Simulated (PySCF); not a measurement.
```xyz
5
charge -1, multiplicity 1
Cl    0.2580   -1.6394   -1.3120
Al    0.0018    0.0005   -0.0034
Cl   -0.5543    1.7094   -1.1165
Cl    1.8151    0.3822    1.0134
Cl   -1.5119   -0.4500    1.4014
```

Work out the structure from the coordinates.

The species is AlCl4(-). SMILES: `[Cl][Al-]([Cl])([Cl])[Cl]`. This geometry has Td symmetry. Coordination: 1 Al tetrahedral.

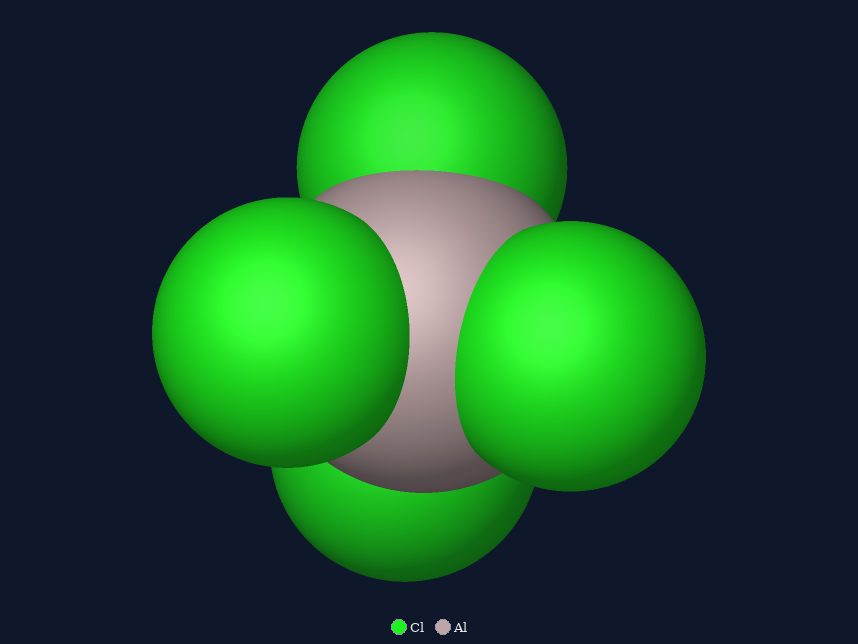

The picture comes from a calculation with PySCF.

Run time: the B3LYP/pcJ-1 indirect spin-spin coupling run behind this (5 atoms in its input) took 7.5 s of wall time on one thread (processor not recorded).
